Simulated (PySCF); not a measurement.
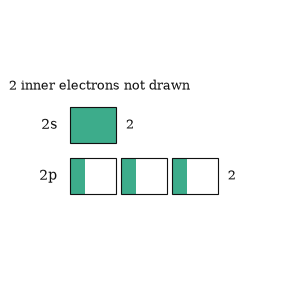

**Figure 1.** The outer shells of the nominal configuration: a box for each of the 2l + 1 orbitals, shaded by the share of the shell that is filled, with the electron count at the right.

**Atomic calculation for F³⁺**

System: F³⁺, configuration 1s2 2s2 2p2, multiplicity 3.
Method: unrestricted wB97M-V, x2c-TZVPPall, spin-free X2C-1e, Gaussian nucleus (PySCF).

Input file:
```python
from pyscf import gto, scf, dft, mp, cc
import basis_set_exchange as bse
mol = gto.M(atom="F 0 0 0", charge=3, spin=2, symmetry="D2h",
            basis=gto.basis.parse(bse.get_basis("x2c-TZVPPall", elements=["F"], fmt="nwchem")),
            nucmod="G")
mf = dft.UKS(mol, xc="WB97M_V").sfx2c1e()
mf.irrep_nelec = {'Ag': (2, 2), 'B1u': (1, 0), 'B2u': (1, 0)}
mf.kernel()
```

The script is an equivalent of what the driver set up; the driver started from orbitals of its own, so the log can be shorter than this script's would be, and it computed the properties (radii, ⟨L²⟩, response) afterwards. It held the occupations shell by shell, which the script's counts by irreducible representation don't always enforce.

Hardware: 1 CPU thread, shared host.

The program's output (extracts):
```
damping factor = 0
level_shift factor = 0
DIIS = <class 'pyscf.scf.diis.CDIIS'>
diis_start_cycle = 1
diis_space = 10
diis_damp = 0
SCF conv_tol = 1e-09
SCF conv_tol_grad = None
number electrons alpha = 4  beta = 2
XC functionals = WB97M_V
    N. Mardirossian and M. Head-Gordon.,  J. Chem. Phys. 144, 214110 (2016)
NLC functional = WB97M_V
cycle= 1 E= -95.6025670802672  delta_E= -0.00197  |g|= 0.0115  |ddm|= 0.0311
cycle= 2 E= -95.6025959429484  delta_E= -2.89e-05  |g|= 0.0016  |ddm|= 0.00349
cycle= 3 E= -95.6025965726715  delta_E= -6.3e-07  |g|= 6.42e-05  |ddm|= 0.000637
cycle= 4 E= -95.6025965734181  delta_E= -7.47e-10  |g|= 6.09e-06  |ddm|= 2.75e-05
converged SCF energy = -95.6025965734181  <S^2> = 2.0013111  2S+1 = 3.0008739
```

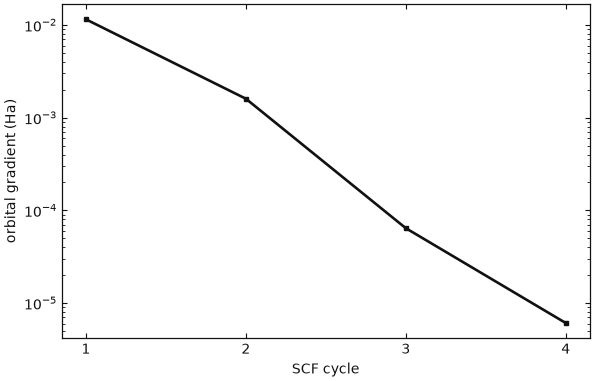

**Figure 2.** Convergence: orbital gradient against the SCF cycle. The residual falls at every step. It goes from 0.011 to 6.1×10⁻⁶ in 4 steps.

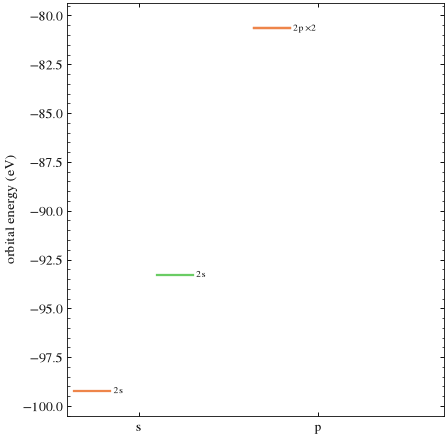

**Figure 3.** Orbital energies of the mean field, from the top down to −99.2 eV, by angular momentum, α spin at the left of each column and β at the right; ×n counts the orbitals under one label. The highest filled orbital is 2p α at −80.7 eV, the lowest empty one p α at −67.8 eV.

Key numbers:

- outcome: converged
- total energy: −95.602597 hartree
- ⟨S²⟩: 2.001
- ⟨L²⟩: 2.00
- SCF iterations: 4
